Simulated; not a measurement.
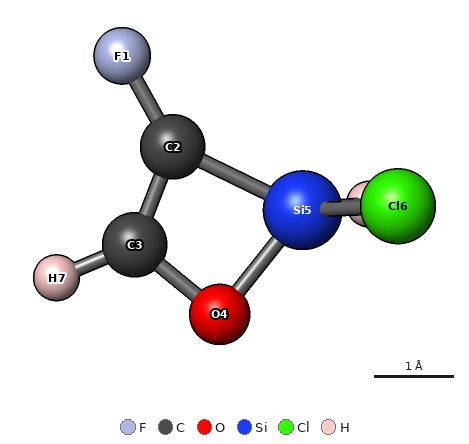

**Figure 1.** The input geometry (ball-and-stick view, seen at a tilt; atoms are numbered from 1 in the order of the input).

**Single-point calculation of C$_{2}$H$_{2}$ClFOSi**

C$_{2}$H$_{2}$ClFOSi, set up with RKS wB97X-V/def2-SVPD.

The geometry comes from this level: PBE0-D4/def2-TZVP.

**Input file**
```yaml
crystal:
  periodic: [true, true, true]
  atoms:
    - {symbol: F, position_ang: [0.664230, -1.331285, 1.767017]}
    - {symbol: C, position_ang: [0.385264, -0.571886, 0.720550]}
    - {symbol: C, position_ang: [1.153329, -0.246490, -0.326085]}
    - {symbol: O, position_ang: [0.398460, 0.562966, -1.179957]}
    - {symbol: Si, position_ang: [-0.942342, 0.337851, -0.169099]}
    - {symbol: Cl, position_ang: [-1.691500, 2.066601, 0.580210]}
    - {symbol: H, position_ang: [2.168202, -0.485664, -0.622721]}
    - {symbol: H, position_ang: [-2.043544, -0.389291, -0.825616]}
basis:
  gaussian: {orbitals: def2-SVPD}
hamiltonian: {xc: {name: wB97X-V}}
output: {forces: true}
```

Launch command:
```bash
dft run in.yaml --threads 4 --pin off --events-out ev --progress --plain --max-ram 10444MiB
```

**Output**
```
Error: YAML parse error: error: line 2 column 3: crystal: missing field `lattice` (a structure is typed as `lattice` and `atoms`, a molecule's as `atoms` in Å alone, or read from a run's directory, `checkpoint`)
 --> <input>:2:3
  |
1 | crystal:
2 |   periodic: [true, true, true]
  |   ^ crystal: missing field `lattice` (a structure is typed as `lattice` and `atoms`, a molecule's as `atoms` in Å alone, or read from a run's directory, `checkpoint`)
3 |   atoms:
4 |     - {symbol: F, position_ang: [0.664230, -1.331285, 1.767017]}
  |
```

**What the run reported**

- outcome: refused by the program
- hardware: 4 threads of AMD EPYC, 23 GiB of memory available, shared host

**Diagnosis**

This input holds a deliberate fault: periodic. The program refused the input: “YAML parse error: error: line 2 column 3: crystal: missing field `lattice` (a structure is typed as `lattice` and `atoms`, a molecule's as `atoms` in Å alone, or read from a run's directory, `checkpoint`) --> <input>:2:3 | 1 | crystal: 2 | periodic: [true, true, true] | ^ crystal: missing field `lattice` (a structure …”

Timing: the run behind this (8 atoms in its input) lasted 0.05 s of wall time on 4 threads of AMD EPYC 7B13. The machine was shared with other jobs. The program was a development build.
